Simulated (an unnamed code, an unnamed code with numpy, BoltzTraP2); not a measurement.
# AlBAs2 (invented, CuAu-ordered zincblende type): hole mobility, acoustic against temperature, fitted and tested on a withheld row

System: AlBAs2 (invented, CuAu-ordered zincblende type), 1 B, 1 Al and 2 As in the cell, space group P-4m2. Cell as run: a = 3.612, b = 3.612, c = 5.378 Å, angles 90.0, 90.0, 90.0°, 4 atoms. From the study “What limits the mobility in AlBAs2 (invented, CuAu-ordered zincblende type)”.

Method: DFT LDA, scalar-relativistic, plane waves, PAW (unnamed code). Settings shared by all rows: cutoff 420 eV. The relaxation-time mobilities include in-scattering, computed again from the inputs after a first pass without it. The continuum model cannot tell whether a carrier traps itself on a few atoms, as holes do in many halides and oxides. Two models stand side by side: the polaron model dresses the carrier and counts polar modes alone, while the relaxation-time model keeps the bare mass and adds acoustic and impurity scattering, so their mobilities need not agree. Hellwarth's formula also reads low where kT is well under the phonon energy, by about 3kT/2ħω. These are closed-form models on parabolic, isotropic bands, good for trends.

Models at n = N_ionised = 1e16 cm^-3; no intervalley or optical deformation scattering.

Computed values, one withheld:

```
temperature (K)  hole mobility, acoustic (cm²/Vs)
            100                             16600
            150                              9040
            200                              5870
            300                              3200
            400                              2080
            500                              1490
            700                                 ?
```

Fit the rows given and predict the hole mobility, acoustic at temperature = 700 K.

**Law.** Phonon-limited mobilities often follow a power of the temperature over a limited range, a straight line of ln μ against ln T. Only rows from 200 K up are used. In symbols, ln μ = c0 + c1 ln T, with hole mobility, acoustic in cm²/Vs.

**Fit.** Least squares on 4 rows: the means are 5.80205 for ln T and 7.92378 for ln μ; the sums about the means are Sxx = 0.469506 and Sxy = -0.702593. So c1 = Sxy/Sxx = -1.4965 and c0 = 7.92378 − c1 × 5.80205 = 16.606.

```
temperature (K)    ln T    ln μ  computed     fit  computed − fit
            200  5.2983  8.6776      5870  5867.0             3.0
            300  5.7038  8.0709      3200  3197.9             2.1
            400  5.9915  7.6401      2080  2079.2             0.8
            500  6.2146  7.3065      1490  1489.0             1.0
```

The exponent is c1 = -1.5, so μ goes as T^-1.5 over this range. This recovers the T^(−3/2) law that the deformation-potential formula has built in.

**Prediction.** At temperature = 700 K, ln T = 6.5511, the fit gives ln μ = 6.8023, so the law predicts 899.9 cm²/Vs. The computed value is 897 cm²/Vs, 2.9 below the prediction. The row lies beyond the fitted rows, so this is an extrapolation.

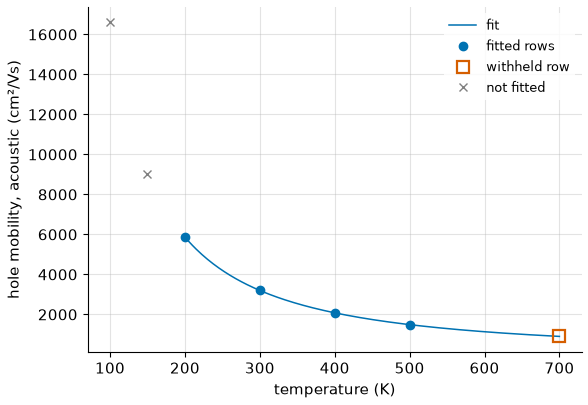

The rows, the fitted law and the withheld row.

Measured cost of this study's runs, whether or not they are used above (LDA, AlBAs2, 4 atoms), all on 2 threads of Arm Neoverse V2, shared host:

| program | run | k-mesh | cutoff | dense mesh | runs | wall time |
| --- | --- | --- | --- | --- | --- | --- |
| unnamed code | SCF | 6×6×4 | 420 eV | – | 1 | 2 s |
| unnamed code | cell relaxation | 6×6×4 | 420 eV | – | 1 | 11 s |
| unnamed code | cell relaxation | 10×10×8 | 420 eV | – | 4 | 17 to 37 s each |
| unnamed code | SCF, dense-mesh levels and bands, from a saved state | 10×10×8 | 420 eV | 16×16×12 | 1 | 30 s |
| unnamed code | SCF and states at listed k-points, from a saved state | 10×10×8 | 420 eV | – | 3 | 10 to 23 s each |
| BoltzTraP2 | BoltzTraP2 interpolation and integration | – | – | 16×16×12 | 1 | 4.3 s |
| unnamed code | relaxation of atoms and states at listed k-points | 8×8×6 | 420 eV | – | 6 | 10 to 24 s each |
| unnamed code | DFPT phonons | 10×10×8 | 420 eV | – | 1 | 5.8 min |

[Launcher and loader lines and one remark on files are left out of these logs.]

[Logs are printed without paths, hosts, clocks, repeated set-up lines and the standing remarks that a program may print on its own settings, such as how far it seeks lower states.]

[Hosts, paths, dates, database ids (printed as entryN), source tags and the programs' standing remarks are cut or masked in the printed files.]
